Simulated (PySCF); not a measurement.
# Single-point calculation, with input and output: BF3

BF3, SMILES FB(F)F, computed with RPA (PBE)/aug-pc-1, RKS (PySCF 2.14.0).

The geometry comes from this level: PBE0-D4/def2-TZVP.

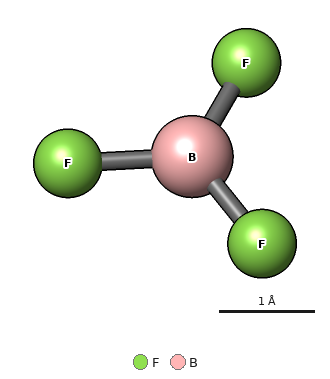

The structure as given in the input (ball-and-stick view, seen at a tilt). Bond lengths as drawn: B–F 1.31 Å.

Input file (calc.py)
```python
from pyscf import gto, dft
from pyscf.gw.rpa import RPA

mol = gto.M(
    atom='''
F      1.027765     0.398241     2.219068
B      0.000038     0.000000     0.000019
F     -0.501099    -2.312099    -0.736275
F     -0.526723     1.913858    -1.482793
''',
    spin=0,
    unit='bohr',
    max_memory=1860,
    verbose=3,
    basis='aug-pc-1',
)

mf = dft.RKS(mol)
mf.xc = 'pbe'
mf.conv_tol = 1e-10
mf.grids.level = 4
mf.kernel()
if not mf.converged:
    mf = mf.newton().run(mf.mo_coeff, mf.mo_occ)

rpa = RPA(mf, frozen=4)
rpa.kernel()
e_exx = mf.to_hf().energy_tot(mf.make_rdm1())
e_final = e_exx + rpa.e_corr
print('E = %.10f Eh' % e_final)
```

Run on 1 thread of Arm Neoverse V1, 24 GiB of memory available, shared host.

Run as:
```bash
OMP_NUM_THREADS=1 python calc.py
```

Log
```
converged SCF energy = -324.192764658845

WARN: Even tempered Gaussians are generated as DF auxbasis for  F B

E(RPA) = -323.999877598973  E_corr = -0.92208221504705  E_hf = -323.077795383926
E = -323.9998932257 Eh
```

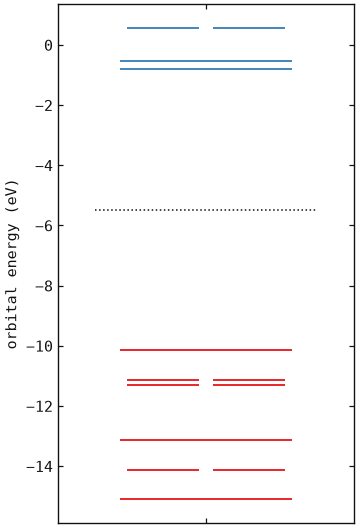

Orbital energies near the frontier (SCF reference); the dotted line parts filled from empty levels, and levels within 0.02 eV of each other stand side by side. Highest filled −10.14 eV, lowest empty −0.82 eV, 9.32 eV apart.

Summary

```json
{"quantity": "outcome", "value": "converged"}
{"quantity": "total energy", "value": "−323.999893 hartree"}
{"quantity": "SCF energy", "value": "−324.192765 hartree"}
{"quantity": "correlation energy", "value": "−0.922082 hartree"}
{"quantity": "basis functions", "value": "92"}
{"quantity": "HOMO of the SCF reference", "value": "−10.14 eV"}
{"quantity": "LUMO of the SCF reference", "value": "−0.82 eV"}
{"quantity": "wall time", "value": "20 s"}
{"quantity": "peak memory", "value": "0.44 GiB"}
```
